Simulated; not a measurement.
Geometry relaxation of O (part 1 of 2)

System: O (P6/mmm, 1 atom in the cell).
Method: DFT, PBE, PAW with the program's default frozen-core files, scalar-relativistic, no spin polarisation.

The structure was built on a prototype by a generator; it need not be a known phase. The run did not end well. It belongs to a series of runs on one base structure; here: cell relaxed at zero pressure.

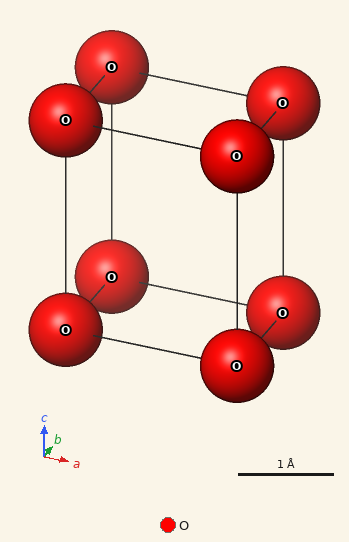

*The starting structure (ball-and-stick view of the cell of the calculation, seen slightly off an axis).*

## Input
```yaml
crystal:
  lattice:
    - [2.4131770129, 0.0, 0.0]
    - [-1.2065885064, 2.089872597, 0.0]
    - [0.0, 0.0, 2.2683863921]
  atoms:
    - { symbol: O, position: [0.0, 0.0, 0.0] }
kpoints:
  mp_grid: { grid: [18, 18, 17] }
scf:
  occupations: { method: fermi_dirac, width: 0.1 }
hamiltonian:
  xc: pbe
  pseudopotentials: { kind: paw }
output:
  forces: true
  stress: true
relax:
  f_tol: 0.005
  max_steps: 40
  cell: {}
```

Hardware: 1 thread of Arm Neoverse V2, 24 GiB of memory available, shared host.

Launched with:
```bash
dft run input.yaml --threads 1 --pin off --max-ram 2048MiB --backend cpu --events-out ev --progress --plain --runs-dir out
```

## Log
```
Engine: dft, aarch64-unknown-linux-gnu
Pseudopotentials: kind: paw
Pseudopotential: O, paw, valence charge 6, recommended cutoff 420 eV (normal), O.paw
Functional definition: PBE
  parameter kappa = 0.804
  parameter beta = 0.06672455060314922
  exchange = pbe_x(kappa = kappa, mu = beta*pi^2/3)
  correlation = pbe_c(beta = beta)
Crystal: 1 atoms, lattice volume = 11.440 Å³
Basis set: ecut = 420 eV, 217 PW (Γ), exchange–correlation on 36×36×32 points (8 copies of the dense FFT grid, shifted against one another)
Bands: 7, of which v1, the nominal top of the filled ones, is band 3 counted from 1 (2 counted from 0)
Symmetry: 24 space group operations
Space group: P6/mmm (ITA 191), of the structure as read, at distance tolerance 2.3e-5 Å
k-points: 333 of 5508
Non-local potential: O, projectors of the file, l = 0: 2, l = 1: 2, l = 2: 1
PAW form: soft (Blöchl's): semilocal exchange-correlation on the pseudo side does not see the compensation charge
PAW one-centre angular grid: O, 110 points (default); XC on 64 Gauss nodes
Initial density: superposition of atomic densities (neutral atoms: chi_scale 0, normalization atom), corrected by the library's trained network
Initial wavefunctions: pseudopotential atomic-orbital guess
Functional: x = pbe(κ = 0.804, μ = 0.2195149727645171), c = pbe(β = 0.06672455060314922)
SCF iter   1: F=—  HF=-562.350192 eV  |F-HF|=—  |Δ(HF+E_count)|=         —  Δρ=4.36e-3  dr2=9.65e-4  ethr=1.77e-3  ⟨swp⟩=5.0  Hψ=16399  notcnv=0
preconditioner: auto → none  [metal: Δε(μ)=0.012 eV  Ē_g=23.215 eV  σ=0.100 eV  W_gap=0.03  n_scr=0 (ndim 8)  ℏωp=26.9 eV  f_vac=0.000  D(μ)=1.51/eV (n_scr^D=20)]
SCF iter   2: F=—  HF=-562.349977 eV  |F-HF|=—  |Δ(HF+E_count)|=   2.14e-4  Δρ=1.37e-3  dr2=7.65e-5  ethr=1.61e-5  ⟨swp⟩=1.2  Hψ=5106  notcnv=0
SCF iter   3: F=—  HF=-562.349986 eV  |F-HF|=—  |Δ(HF+E_count)|=   8.45e-6  Δρ=3.62e-4  dr2=3.40e-6  ethr=1.28e-6  ⟨swp⟩=2.6  Hψ=3435  notcnv=0
SCF iter   4: F=—  HF=-562.349995 eV  |F-HF|=—  |Δ(HF+E_count)|=   9.11e-6  Δρ=1.53e-4  dr2=1.63e-6  ethr=5.67e-8  ⟨swp⟩=2.1  Hψ=3330  notcnv=0
SCF iter   5: F=—  HF=-562.349994 eV  |F-HF|=—  |Δ(HF+E_count)|=   5.11e-7  Δρ=6.94e-5  dr2=3.27e-7  ethr=2.72e-8  ⟨swp⟩=1.2  Hψ=2503  notcnv=0
SCF iter   6: F=-562.349994 eV  HF=-562.349994 eV  |F-HF|=2.64e-10  |Δ(HF+E_count)|=   1.24e-7  Δρ=1.52e-6  dr2=8.09e-11  ethr=1.67e-9  ⟨swp⟩=3.9  Hψ=6044  notcnv=0
SCF 1 converged in 6 iterations: F = -562.349994 eV  dr2 = 8.09e-11
  greatest PAW one-centre occupation: 0.898 electrons in one spin orbital (limit 2), on the O atom at site 0 (counted from 0), in its partial waves of l = 0
relax step   1: F+E_penalty+E_count = -562.34999424 eV  Δ(F+E_penalty+E_count) = +0.000e0 eV  max|allowed force component| = 0.000e0 eV/Å  Δτ_max = 0.0000 Å  P = -23.587 GPa  Ω = 11.440 Å³  (6 SCF iters, dr2 threshold 1.00e-7 eV, accepted)
Crystal: 1 atoms, lattice volume = 10.234 Å³
Basis set: ecut = 420 eV, 199 PW (Γ), exchange–correlation on 36×36×32 points (8 copies of the dense FFT grid, shifted against one another)
Initial density: handed on by an earlier stage of this run
Initial wavefunctions: those handed on with the density
iter 1 solved again at ethr=4.22e-5 eV; its pass at ethr=3.10e-3 eV (dr2=2.53e-3 eV) is discarded
SCF iter   1: F=—  HF=-562.542330 eV  |F-HF|=—  |Δ(HF+E_count)|=         —  Δρ=9.50e-3  dr2=2.53e-3  ethr=4.22e-5  ⟨swp⟩=1.0  Hψ=23745  notcnv=0
preconditioner: auto → none  [metal: Δε(μ)=0.008 eV  Ē_g=24.361 eV  σ=0.100 eV  W_gap=0.02  n_scr=0 (ndim 8)  ℏωp=28.4 eV  f_vac=0.000  D(μ)=1.25/eV (n_scr^D=20)]
SCF iter   2: F=—  HF=-562.541632 eV  |F-HF|=—  |Δ(HF+E_count)|=   6.98e-4  Δρ=2.97e-3  dr2=2.10e-4  ethr=4.22e-5  ⟨swp⟩=1.2  Hψ=2451  notcnv=0
SCF iter   3: F=—  HF=-562.541614 eV  |F-HF|=—  |Δ(HF+E_count)|=   1.77e-5  Δρ=2.98e-4  dr2=3.17e-6  ethr=3.49e-6  ⟨swp⟩=1.5  Hψ=2710  notcnv=0
SCF iter   4: F=—  HF=-562.541584 eV  |F-HF|=—  |Δ(HF+E_count)|=   3.07e-5  Δρ=9.57e-5  dr2=3.65e-7  ethr=5.29e-8  ⟨swp⟩=2.6  Hψ=3284  notcnv=0
SCF iter   5: F=-562.541584 eV  HF=-562.541584 eV  |F-HF|=5.86e-10  |Δ(HF+E_count)|=   6.69e-7  Δρ=3.13e-6  dr2=6.53e-10  ethr=1.67e-9  ⟨swp⟩=3.8  Hψ=5774  notcnv=0
SCF 2 converged in 5 iterations: F = -562.541584 eV  dr2 = 6.53e-10
  greatest PAW one-centre occupation: 0.900 electrons in one spin orbital (limit 2), on the O atom at site 0 (counted from 0), in its partial waves of l = 0
relax step   2: F+E_penalty+E_count = -562.54158422 eV  Δ(F+E_penalty+E_count) = -1.916e-1 eV  max|allowed force component| = 0.000e0 eV/Å  Δτ_max = 0.0000 Å  P = -20.880 GPa  Ω = 10.234 Å³  energy of the carried Pulay correction = +8.589e-3 eV  (5 SCF iters, dr2 threshold 1.00e-7 eV, accepted)
[... from here on the SCF iterations and repeated set-up lines of each step are left out, up to the last step ...]
SCF 3 converged in 5 iterations: F = -562.682968 eV  dr2 = 1.49e-9
relax step   3: F+E_penalty+E_count = -562.68296759 eV  Δ(F+E_penalty+E_count) = -1.414e-1 eV  max|allowed force component| = 0.000e0 eV/Å  Δτ_max = 0.0000 Å  P = -16.955 GPa  Ω = 9.400 Å³  energy of the carried Pulay correction = +1.520e-2 eV  (5 SCF iters, dr2 threshold 1.00e-7 eV, accepted)
SCF 4 converged in 5 iterations: F = -562.803798 eV  dr2 = 4.92e-10
relax step   4: F+E_penalty+E_count = -562.80379800 eV  Δ(F+E_penalty+E_count) = -1.208e-1 eV  max|allowed force component| = 0.000e0 eV/Å  Δτ_max = 0.0000 Å  P = -11.661 GPa  Ω = 8.800 Å³  energy of the carried Pulay correction = +2.037e-2 eV  (5 SCF iters, dr2 threshold 1.00e-7 eV, accepted)
SCF 5 converged in 5 iterations: F = -562.913162 eV  dr2 = 5.13e-10
relax step   5: F+E_penalty+E_count = -562.91316204 eV  Δ(F+E_penalty+E_count) = -1.094e-1 eV  max|allowed force component| = 0.000e0 eV/Å  Δτ_max = 0.0000 Å  P = -4.050 GPa  Ω = 8.291 Å³  energy of the carried Pulay correction = +2.503e-2 eV  (5 SCF iters, dr2 threshold 1.00e-7 eV, accepted)
SCF 6 converged in 5 iterations: F = -563.075940 eV  dr2 = 1.46e-8
relax step   6: F+E_penalty+E_count = -563.07594023 eV  Δ(F+E_penalty+E_count) = -1.628e-1 eV  max|allowed force component| = 0.000e0 eV/Å  Δτ_max = 0.0000 Å  P = -0.867 GPa  Ω = 8.126 Å³  energy of the carried Pulay correction = +2.683e-2 eV  (5 SCF iters, dr2 threshold 1.00e-7 eV, accepted)
SCF 7 converged in 5 iterations: F = -563.236418 eV  dr2 = 8.20e-11
relax step   7: F+E_penalty+E_count = -563.23641777 eV  Δ(F+E_penalty+E_count) = -1.605e-1 eV  max|allowed force component| = 0.000e0 eV/Å  Δτ_max = 0.0000 Å  P = +13.002 GPa  Ω = 7.791 Å³  energy of the carried Pulay correction = +3.019e-2 eV  (5 SCF iters, dr2 threshold 1.00e-7 eV, accepted)
SCF 8 converged in 5 iterations: F = -563.351339 eV  dr2 = 2.64e-9
relax step   8: F+E_penalty+E_count = -563.35133946 eV  Δ(F+E_penalty+E_count) = -1.149e-1 eV  max|allowed force component| = 0.000e0 eV/Å  Δτ_max = 0.0000 Å  P = +17.695 GPa  Ω = 8.270 Å³  energy of the carried Pulay correction = +2.613e-2 eV  (5 SCF iters, dr2 threshold 1.00e-7 eV, accepted)
SCF 9 converged in 5 iterations: F = -563.414920 eV  dr2 = 6.46e-11
relax step   9: F+E_penalty+E_count = -563.41491965 eV  Δ(F+E_penalty+E_count) = -6.358e-2 eV  max|allowed force component| = 0.000e0 eV/Å  Δτ_max = 0.0000 Å  P = +2.806 GPa  Ω = 9.193 Å³  energy of the carried Pulay correction = +1.843e-2 eV  (5 SCF iters, dr2 threshold 1.00e-7 eV, accepted)
SCF 10 converged in 5 iterations: F = -563.437892 eV  dr2 = 1.11e-9
relax step  10: F+E_penalty+E_count = -563.43789195 eV  Δ(F+E_penalty+E_count) = -2.297e-2 eV  max|allowed force component| = 0.000e0 eV/Å  Δτ_max = 0.0000 Å  P = +0.987 GPa  Ω = 9.878 Å³  energy of the carried Pulay correction = +1.331e-2 eV  (5 SCF iters, dr2 threshold 1.00e-7 eV, accepted)
SCF 11 converged in 4 iterations: F = -563.438784 eV  dr2 = 7.99e-10
relax step  11: F+E_penalty+E_count = -563.43878423 eV  Δ(F+E_penalty+E_count) = -8.923e-4 eV  max|allowed force component| = 0.000e0 eV/Å  Δτ_max = 0.0000 Å  P = +0.113 GPa  Ω = 9.846 Å³  energy of the carried Pulay correction = +1.353e-2 eV  (4 SCF iters, dr2 threshold 1.00e-7 eV, accepted)
SCF 12 converged in 2 iterations: F = -563.438694 eV  dr2 = 5.05e-8
relax step  12: F+E_penalty+E_count = -563.43869408 eV  Δ(F+E_penalty+E_count) = +9.016e-5 eV  max|allowed force component| = 0.000e0 eV/Å  Δτ_max = 0.0000 Å  P = +0.020 GPa  Ω = 9.860 Å³  energy of the carried Pulay correction = +1.342e-2 eV  (2 SCF iters, dr2 threshold 1.00e-7 eV, accepted)
SCF 13 converged in 6 iterations: F = -563.494339 eV  dr2 = 7.97e-14
relax step  13: F+E_penalty+E_count = -563.49433876 eV  Δ(F+E_penalty+E_count) = -5.564e-2 eV  max|allowed force component| = 0.000e0 eV/Å  Δτ_max = 0.0000 Å  P = +6.288 GPa  Ω = 9.860 Å³  stress off target by 9.68e0 GPa  SCF on the basis re-selected at this cell (its energy is not comparable with the rows above)  (6 SCF iters)
SCF 14 converged in 4 iterations: F = -563.519835 eV  dr2 = 5.74e-8
relax step  14: F+E_penalty+E_count = -563.51983471 eV  Δ(F+E_penalty+E_count) = -2.550e-2 eV  max|allowed force component| = 0.000e0 eV/Å  Δτ_max = 0.0000 Å  P = +3.785 GPa  Ω = 10.487 Å³  energy of the carried Pulay correction = -5.572e-3 eV  (4 SCF iters, dr2 threshold 1.00e-7 eV, accepted)
SCF 15 converged in 4 iterations: F = -563.528970 eV  dr2 = 3.54e-9
relax step  15: F+E_penalty+E_count = -563.52896967 eV  Δ(F+E_penalty+E_count) = -9.135e-3 eV  max|allowed force component| = 0.000e0 eV/Å  Δτ_max = 0.0000 Å  P = -0.012 GPa  Ω = 11.356 Å³  energy of the carried Pulay correction = -1.277e-2 eV  (4 SCF iters, dr2 threshold 1.00e-7 eV, accepted)
SCF 16 converged in 3 iterations: F = -563.528728 eV  dr2 = 5.95e-9
relax step  16: F+E_penalty+E_count = -563.52872802 eV  Δ(F+E_penalty+E_count) = +2.417e-4 eV  max|allowed force component| = 0.000e0 eV/Å  Δτ_max = 0.0000 Å  P = +0.003 GPa  Ω = 11.389 Å³  energy of the carried Pulay correction = -1.305e-2 eV  (3 SCF iters, dr2 threshold 1.00e-7 eV, accepted)
SCF 17 converged in 2 iterations: F = -563.528758 eV  dr2 = 1.18e-9
relax step  17: F+E_penalty+E_count = -563.52875834 eV  Δ(F+E_penalty+E_count) = -3.031e-5 eV  max|allowed force component| = 0.000e0 eV/Å  Δτ_max = 0.0000 Å  P = +0.001 GPa  Ω = 11.385 Å³  energy of the carried Pulay correction = -1.302e-2 eV  (2 SCF iters, dr2 threshold 8.65e-9 eV, accepted)
SCF 18 converged in 6 iterations: F = -563.562774 eV  dr2 = 1.66e-13
relax step  18: F+E_penalty+E_count = -563.56277442 eV  Δ(F+E_penalty+E_count) = -3.402e-2 eV  max|allowed force component| = 0.000e0 eV/Å  Δτ_max = 0.0000 Å  P = +3.913 GPa  Ω = 11.385 Å³  stress off target by 5.06e0 GPa  SCF on the basis re-selected at this cell (its energy is not comparable with the rows above)  (6 SCF iters)
SCF 19 converged in 4 iterations: F = -563.576081 eV  dr2 = 5.14e-9
relax step  19: F+E_penalty+E_count = -563.57608136 eV  Δ(F+E_penalty+E_count) = -1.331e-2 eV  max|allowed force component| = 0.000e0 eV/Å  Δτ_max = 0.0000 Å  P = +1.903 GPa  Ω = 12.256 Å³  energy of the carried Pulay correction = -8.511e-3 eV  (4 SCF iters, dr2 threshold 1.00e-7 eV, accepted)
SCF 20 converged in 4 iterations: F = -563.570917 eV  dr2 = 2.31e-9
relax step  20: F+E_penalty+E_count = -563.57091712 eV  Δ(F+E_penalty+E_count) = +5.164e-3 eV  max|allowed force component| = 0.000e0 eV/Å  Δτ_max = 0.0000 Å  P = -0.266 GPa  Ω = 13.195 Å³  energy of the carried Pulay correction = -2.258e-2 eV  (4 SCF iters, dr2 threshold 1.00e-7 eV, accepted)
SCF 21 converged in 3 iterations: F = -563.573536 eV  dr2 = 1.12e-8
relax step  21: F+E_penalty+E_count = -563.57353593 eV  Δ(F+E_penalty+E_count) = -2.619e-3 eV  max|allowed force component| = 0.000e0 eV/Å  Δτ_max = 0.0000 Å  P = +0.158 GPa  Ω = 13.038 Å³  energy of the carried Pulay correction = -2.016e-2 eV  (3 SCF iters, dr2 threshold 1.00e-7 eV, accepted)
SCF 22 converged in 2 iterations: F = -563.572890 eV  dr2 = 6.64e-9
relax step  22: F+E_penalty+E_count = -563.57289010 eV  Δ(F+E_penalty+E_count) = +6.458e-4 eV  max|allowed force component| = 0.000e0 eV/Å  Δτ_max = 0.0000 Å  P = -0.013 GPa  Ω = 13.082 Å³  energy of the carried Pulay correction = -2.084e-2 eV  (2 SCF iters, dr2 threshold 1.00e-7 eV, accepted)
SCF 23 converged in 5 iterations: F = -563.603447 eV  dr2 = 3.04e-12
relax step  23: F+E_penalty+E_count = -563.60344743 eV  Δ(F+E_penalty+E_count) = -3.056e-2 eV  max|allowed force component| = 0.000e0 eV/Å  Δτ_max = 0.0000 Å  P = +1.770 GPa  Ω = 13.082 Å³  stress off target by 2.73e0 GPa  SCF on the basis re-selected at this cell (its energy is not comparable with the rows above)  (5 SCF iters)
SCF 24 converged in 4 iterations: F = -563.607157 eV  dr2 = 1.85e-8
relax step  24: F+E_penalty+E_count = -563.60715654 eV  Δ(F+E_penalty+E_count) = -3.709e-3 eV  max|allowed force component| = 0.000e0 eV/Å  Δτ_max = 0.0000 Å  P = +1.603 GPa  Ω = 13.633 Å³  energy of the carried Pulay correction = -4.337e-3 eV  (4 SCF iters, dr2 threshold 1.00e-7 eV, accepted)
SCF 25 converged in 4 iterations: F = -563.600819 eV  dr2 = 2.41e-8
relax step  25: F+E_penalty+E_count = -563.60081936 eV  Δ(F+E_penalty+E_count) = +6.337e-3 eV  max|allowed force component| = 0.000e0 eV/Å  Δτ_max = 0.0000 Å  P = -0.065 GPa  Ω = 14.677 Å³  energy of the carried Pulay correction = -1.640e-2 eV  (4 SCF iters, dr2 threshold 1.00e-7 eV, accepted)
SCF 26 converged in 3 iterations: F = -563.601563 eV  dr2 = 1.12e-9
relax step  26: F+E_penalty+E_count = -563.60156258 eV  Δ(F+E_penalty+E_count) = -7.432e-4 eV  max|allowed force component| = 0.000e0 eV/Å  Δτ_max = 0.0000 Å  P = +0.057 GPa  Ω = 14.625 Å³  energy of the carried Pulay correction = -1.566e-2 eV  (3 SCF iters, dr2 threshold 1.70e-8 eV, accepted)
SCF 27 converged in 3 iterations: F = -563.601274 eV  dr2 = 2.47e-10
relax step  27: F+E_penalty+E_count = -563.60127434 eV  Δ(F+E_penalty+E_count) = +2.882e-4 eV  max|allowed force component| = 0.000e0 eV/Å  Δτ_max = 0.0000 Å  P = +0.012 GPa  Ω = 14.646 Å³  energy of the carried Pulay correction = -1.595e-2 eV  (3 SCF iters, dr2 threshold 9.56e-9 eV, accepted)
SCF 28 converged in 5 iterations: F = -563.622743 eV  dr2 = 2.17e-12
relax step  28: F+E_penalty+E_count = -563.62274255 eV  Δ(F+E_penalty+E_count) = -2.147e-2 eV  max|allowed force component| = 0.000e0 eV/Å  Δτ_max = 0.0000 Å  P = +0.750 GPa  Ω = 14.646 Å³  stress off target by 1.35e0 GPa  SCF on the basis re-selected at this cell (its energy is not comparable with the rows above)  (5 SCF iters)
SCF 29 converged in 4 iterations: F = -563.622433 eV  dr2 = 1.26e-8
relax step  29: F+E_penalty+E_count = -563.62243336 eV  Δ(F+E_penalty+E_count) = +3.092e-4 eV  max|allowed force component| = 0.000e0 eV/Å  Δτ_max = 0.0000 Å  P = +0.419 GPa  Ω = 15.222 Å³  energy of the carried Pulay correction = -4.095e-3 eV  (4 SCF iters, dr2 threshold 1.00e-7 eV, accepted)
SCF 30 converged in 4 iterations: F = -563.616677 eV  dr2 = 2.21e-8
relax step  30: F+E_penalty+E_count = -563.61667723 eV  Δ(F+E_penalty+E_count) = +5.756e-3 eV  max|allowed force component| = 0.000e0 eV/Å  Δτ_max = 0.0000 Å  P = -0.043 GPa  Ω = 15.989 Å³  energy of the carried Pulay correction = -1.143e-2 eV  (4 SCF iters, dr2 threshold 1.00e-7 eV, accepted)
SCF 31 converged in 3 iterations: F = -563.617718 eV  dr2 = 2.31e-8
relax step  31: F+E_penalty+E_count = -563.61771828 eV  Δ(F+E_penalty+E_count) = -1.041e-3 eV  max|allowed force component| = 0.000e0 eV/Å  Δτ_max = 0.0000 Å  P = -0.020 GPa  Ω = 15.897 Å³  energy of the carried Pulay correction = -1.042e-2 eV  (3 SCF iters, dr2 threshold 2.75e-8 eV, accepted)
SCF 32 converged in 2 iterations: F = -563.617673 eV  dr2 = 9.48e-10
relax step  32: F+E_penalty+E_count = -563.61767324 eV  Δ(F+E_penalty+E_count) = +4.504e-5 eV  max|allowed force component| = 0.000e0 eV/Å  Δτ_max = 0.0000 Å  P = -0.005 GPa  Ω = 15.901 Å³  energy of the carried Pulay correction = -1.046e-2 eV  (2 SCF iters, dr2 threshold 1.30e-8 eV, accepted)
SCF 33 converged in 5 iterations: F = -563.630668 eV  dr2 = 1.14e-12
relax step  33: F+E_penalty+E_count = -563.63066817 eV  Δ(F+E_penalty+E_count) = -1.299e-2 eV  max|allowed force component| = 0.000e0 eV/Å  Δτ_max = 0.0000 Å  P = +0.381 GPa  Ω = 15.901 Å³  stress off target by 7.14e-1 GPa  SCF on the basis re-selected at this cell (its energy is not comparable with the rows above)  (5 SCF iters)
SCF 34 converged in 4 iterations: F = -563.629855 eV  dr2 = 4.27e-9
relax step  34: F+E_penalty+E_count = -563.62985451 eV  Δ(F+E_penalty+E_count) = +8.137e-4 eV  max|allowed force component| = 0.000e0 eV/Å  Δτ_max = 0.0000 Å  P = +0.296 GPa  Ω = 16.242 Å³  energy of the carried Pulay correction = -2.096e-3 eV  (4 SCF iters, dr2 threshold 1.00e-7 eV, accepted)
SCF 35 converged in 4 iterations: F = -563.625284 eV  dr2 = 1.47e-8
relax step  35: F+E_penalty+E_count = -563.62528424 eV  Δ(F+E_penalty+E_count) = +4.570e-3 eV  max|allowed force component| = 0.000e0 eV/Å  Δτ_max = 0.0000 Å  P = -0.034 GPa  Ω = 16.962 Å³  energy of the carried Pulay correction = -7.612e-3 eV  (4 SCF iters, dr2 threshold 1.00e-7 eV, accepted)
SCF 36 converged in 3 iterations: F = -563.625899 eV  dr2 = 7.40e-9
relax step  36: F+E_penalty+E_count = -563.62589860 eV  Δ(F+E_penalty+E_count) = -6.144e-4 eV  max|allowed force component| = 0.000e0 eV/Å  Δτ_max = 0.0000 Å  P = -0.008 GPa  Ω = 16.893 Å³  energy of the carried Pulay correction = -7.013e-3 eV  (3 SCF iters, dr2 threshold 1.01e-8 eV, accepted)
SCF 37 converged in 5 iterations: F = -563.634097 eV  dr2 = 6.38e-13
relax step  37: F+E_penalty+E_count = -563.63409745 eV  Δ(F+E_penalty+E_count) = -8.199e-3 eV  max|allowed force component| = 0.000e0 eV/Å  Δτ_max = 0.0000 Å  P = +0.211 GPa  Ω = 16.893 Å³  stress off target by 4.08e-1 GPa  SCF on the basis re-selected at this cell (its energy is not comparable with the rows above)  (5 SCF iters)
SCF 38 converged in 4 iterations: F = -563.631948 eV  dr2 = 7.88e-9
relax step  38: F+E_penalty+E_count = -563.63194761 eV  Δ(F+E_penalty+E_count) = +2.150e-3 eV  max|allowed force component| = 0.000e0 eV/Å  Δτ_max = 0.0000 Å  P = +0.081 GPa  Ω = 17.404 Å³  energy of the carried Pulay correction = -3.026e-3 eV  (4 SCF iters, dr2 threshold 1.00e-7 eV, accepted)
SCF 39 converged in 4 iterations: F = -563.630251 eV  dr2 = 2.19e-9
```

The run behind this lasted 57 s of wall time on one thread of Arm Neoverse V2. The machine was shared, so the time is rough. The program was a development build.
